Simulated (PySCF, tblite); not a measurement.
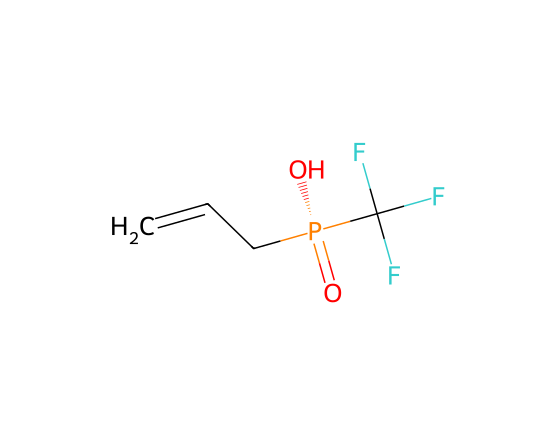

> Transcribe the drawing into SMILES.

C=CC[P@@](=O)(O)C(F)(F)F

> Give the formula, hydrogens included.

C4H6F3O2P.

> An optimisation with GFN2-xTB gave a structure of which point group?

C1.

More results for the same structure follow; atom numbers are the same in all pictures, views and colours differ. Computed geometry: GFN2-xTB optimisation. A GFN2-xTB frequency run at this geometry shows a minimum.

### Shape

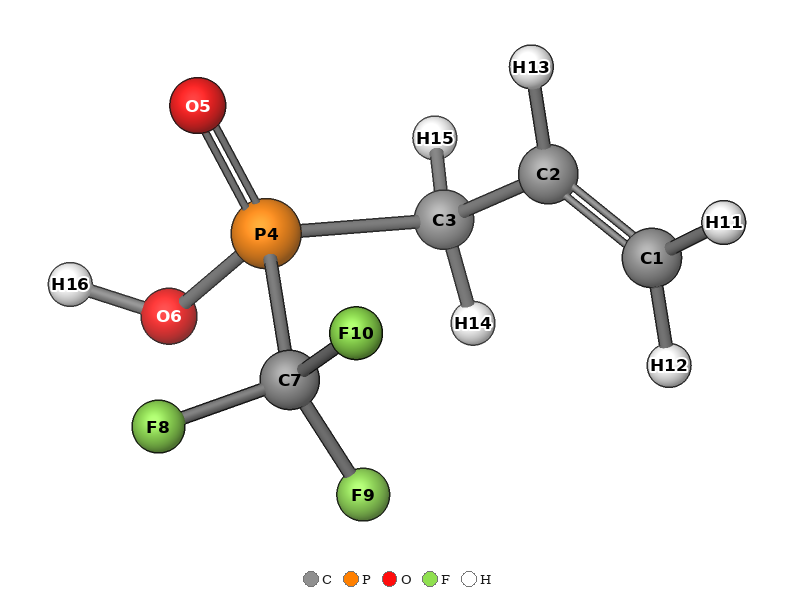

The atoms are numbered. A GFN2-xTB frequency run at this geometry shows a minimum.

> Describe the coordination of atom 2.

C2 has 3 neighbours (C1 at 1.32, C3 at 1.50, H13 at 1.08 Å); the arrangement is trigonal planar.

> How are the neighbours of atom 6 arranged?

O6 has 2 neighbours (P4 at 1.60, H16 at 0.96 Å); the arrangement is bent.

> What is the geometry at P4?

P4 has 4 neighbours (C3 at 1.83, O5 at 1.46, O6 at 1.60, C7 at 1.89 Å); the arrangement is tetrahedral.

> Describe the coordination of atom 7.

C7 has 4 neighbours (P4 at 1.89, F8 at 1.34, F9 at 1.34, F10 at 1.33 Å); the arrangement is tetrahedral.

> What is the dihedral angle C3–P4–C7–F9?

44° in size, that is gauche.

### Dipole moment

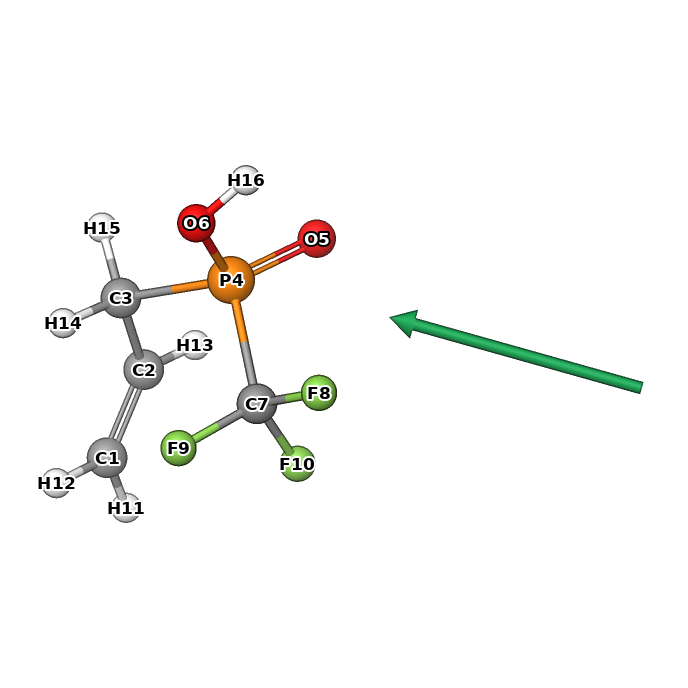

The arrow beside the molecule shows the direction of the dipole moment, from the negative to the positive end (its length means nothing). A GFN2-xTB frequency run at this geometry shows a minimum. Method: PBE0/pcSseg-1, gas phase (PySCF 2.14.0).

> How large is the dipole moment?

2.71 D; it points from the side of F8, F10 to the side of H14 (the outermost atoms at the two ends).

### Quadrupole coupling

A GFN2-xTB frequency run at this geometry shows a minimum. Electric field gradients from the ground-state density, PBE0/pcSseg-1 (PySCF 2.14.0), non-relativistic apart from any core potentials.

Give the largest field-gradient component, the quadrupole coupling constant and the asymmetry for 17O at O5 (Q = −25.6 mb), 17O at O6 (Q = −25.6 mb).

| atom | V_zz (a.u.) | e²qQ/h (MHz) | η |
| --- | --- | --- | --- |
| O5 | 0.740 | −4.45 | 0.17 |
| O6 | 1.529 | −9.20 | 0.72 |

### NMR shielding

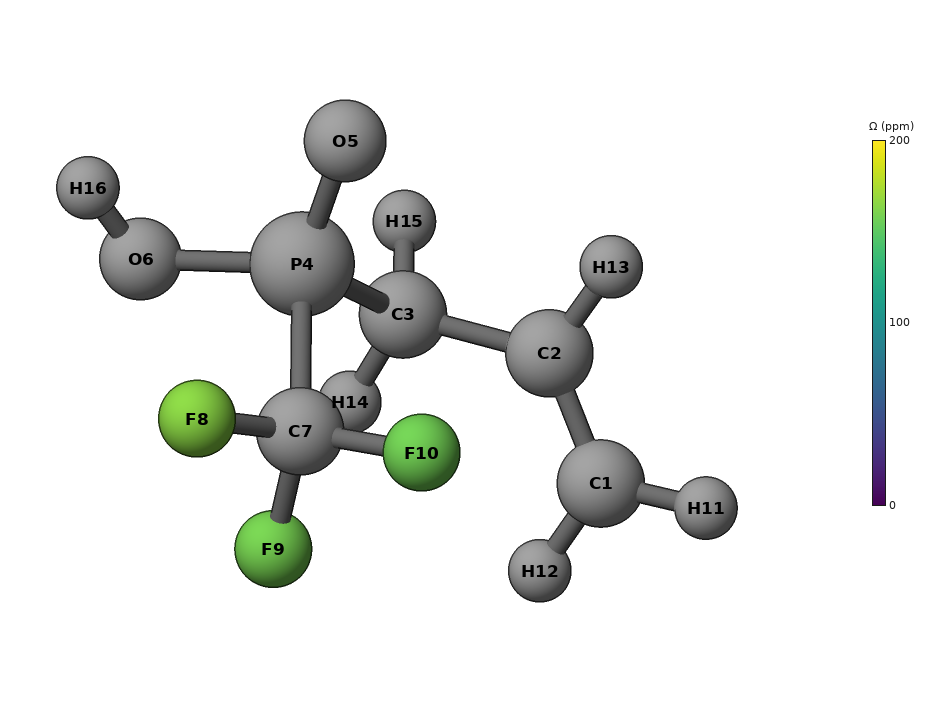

The F atoms are coloured by the span of their shielding tensor. A GFN2-xTB frequency run at this geometry shows a minimum. Properties computed with GIAO PBE0/pcSseg-1 NMR shielding, non-relativistic, gas phase (PySCF 2.14.0). Principal shieldings σ11 ≤ σ22 ≤ σ33, span Ω = σ33 − σ11, skew κ = 3(σiso − σ22)/Ω.

Give the shielding tensors of the F atoms.

| atom | σ11 | σ22 | σ33 | σiso | Ω | κ |
| --- | --- | --- | --- | --- | --- | --- |
| F8 | 179.5 | 259.9 | 344.4 | 261.2 | 164.9 | 0.02 |
| F9 | 178.7 | 263.6 | 337.8 | 260.1 | 159.1 | −0.07 |
| F10 | 161.3 | 255.6 | 319.0 | 245.3 | 157.8 | −0.20 |

Shieldings and span in ppm.

The geometry is semi-empirical. Around P such bond lengths and angles can be off by a tenth of an ångström or more and by several degrees, and values that hang on the shape move with them.

Wall time with 16 atoms in the input: PBE0/pcSseg-1 NMR shielding in PySCF, 43 s, on one thread of Arm Neoverse V1. Time covers all that its run computed. The hosts were shared with other jobs.
